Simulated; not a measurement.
**CH₄AlFO···CH₄: density, localisation and related maps**

Input

```
crystal:
  periodic: [false, false, false]
  atoms:
    - {symbol: Al, position_ang: [-1.169736, 0.047534, 0.119774]}
    - {symbol: C, position_ang: [1.673164, -0.287634, 0.885305]}
    - {symbol: C, position_ang: [-0.720578, -0.130164, -1.749418]}
    - {symbol: F, position_ang: [-1.588258, -1.277161, 1.024207]}
    - {symbol: H, position_ang: [1.206431, 0.700918, 0.926050]}
    - {symbol: O, position_ang: [-1.354119, 1.577700, 0.821589]}
    - {symbol: H, position_ang: [2.096417, -0.455508, -0.103607]}
    - {symbol: H, position_ang: [2.463864, -0.312134, 1.634734]}
    - {symbol: H, position_ang: [0.961795, -1.082614, 1.125370]}
    - {symbol: H, position_ang: [-0.090421, 0.696685, -2.085340]}
    - {symbol: H, position_ang: [-1.624897, -0.120587, -2.365459]}
    - {symbol: H, position_ang: [-0.199834, -1.068754, -1.952300]}
    - {symbol: H, position_ang: [-1.653829, 1.711721, 1.718993]}
basis:
  gaussian: {orbitals: def2-TZVPP}
hamiltonian: {xc: pbe0, dispersion: d4}
output: {orbitals: {seedname: orbitals}}
```

Run with:

```sh
dft run in.yaml --threads 8 --pin off --events-out ev --progress --plain --max-ram 19148MiB
```

The product side of a reaction path; geometry: PBE0-D4/def2-TZVP.

Theory: RKS PBE0-D4/def2-TZVPP.

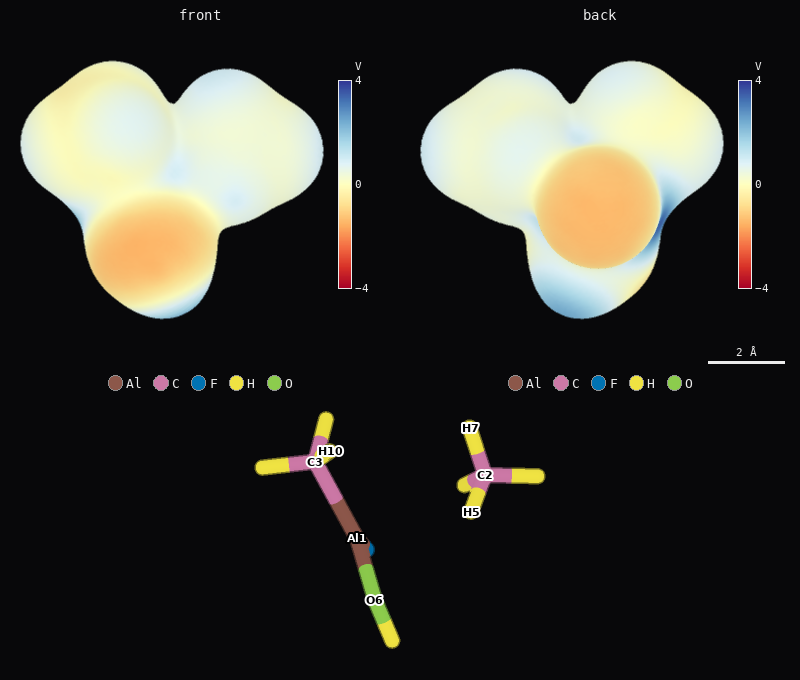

Figure 1. The molecular electrostatic potential painted on the density surface at 0.002 e/bohr³, seen from the front and from behind; red is negative and blue positive. The bare structure is drawn below in the same view.

Q: Where is the surface potential most negative and most positive?

A: The most negative region (about −1.5 V) lies over F4 and O6, the most positive (about +3.0 V) over Al1.

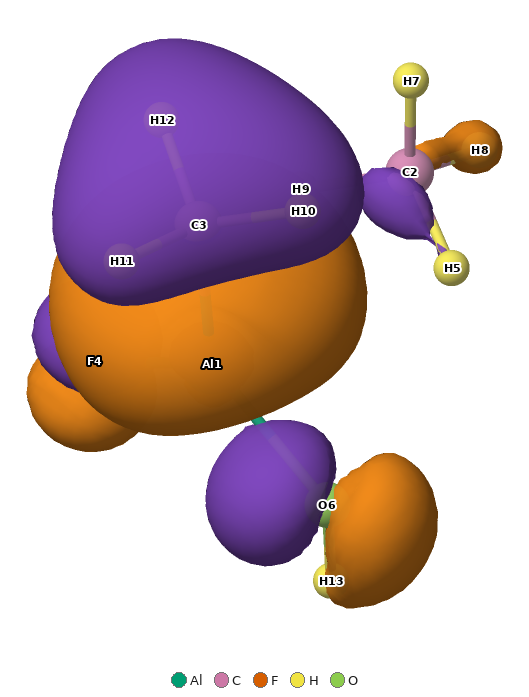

Figure 2. The HOMO at ±0.08 Å⁻³ᐟ² (orange and purple are the two phases), seen at an oblique angle.

Q: Describe this orbital and give its energy.

A: Its weight (Hirshfeld) is mainly on C3 (about 50 %), Al1 (about 20 %) and O6 (about 5 %). Its energy is −8.74 eV.

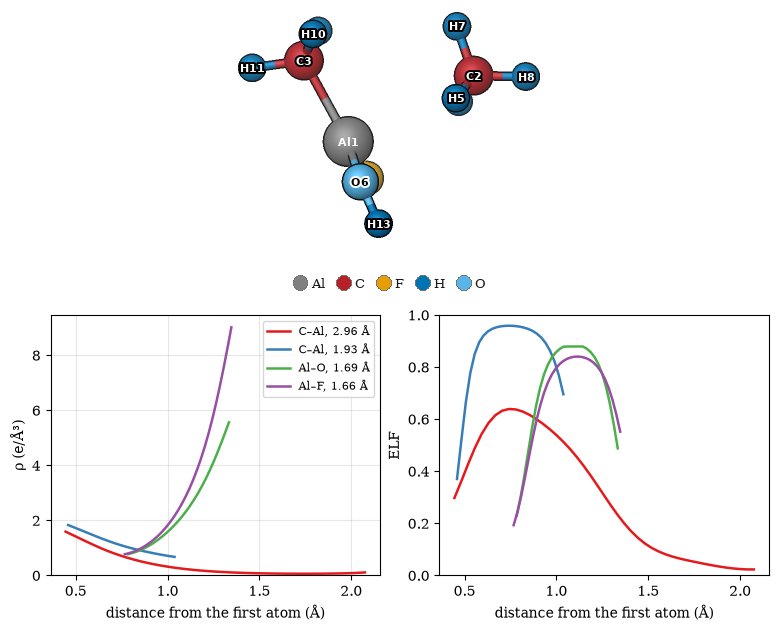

Figure 3. Total electron density and electron localisation function along straight lines between neighbouring atoms. The curves leave out the atomic cores. The structure is drawn too.

Q: Compare the contacts.

A: C2···Al1 (2.96 Å): the density falls to about 0.06 e/Å³ on the way; the ELF is about 0.10 at the midpoint.
C–Al (1.93 Å): the density is about 0.76 e/Å³ at the midpoint; the ELF peaks at about 0.95 between the atoms; a shared but strongly polarised pair.
Al–O (1.69 Å): ρ at the midpoint is about 0.91 e/Å³; the ELF peaks at about 0.90 in the valence shell of O, 0.6 Å from its nucleus, and is about 0.50 at the midpoint.
Al–F (1.66 Å): the density is about 0.9 e/Å³ at the midpoint; the ELF peaks at about 0.85 in the valence shell of F, 0.5 Å from its nucleus, and is about 0.40 at the midpoint.

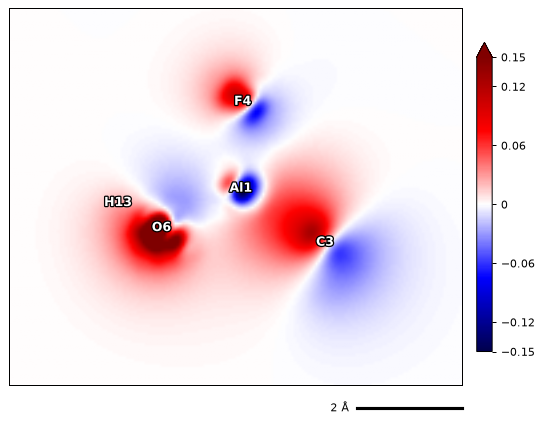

Figure 4. The HOMO−1 on the plane of atoms Al1, O6 and H13 (values in Å⁻³ᐟ²; the overall sign is arbitrary).

Q: Where does this orbital lie, and at what energy?

A: By Hirshfeld shares it lies mainly on O6 (about 80 %); largely a lone pair of O6. Its energy is −9.15 eV.

Timing: the PBE0-D4/def2-TZVPP run behind this (13 atoms in its input) needed 3.7 s of wall time on 8 threads of Arm Neoverse V1. The host was shared, and the program was a development build.
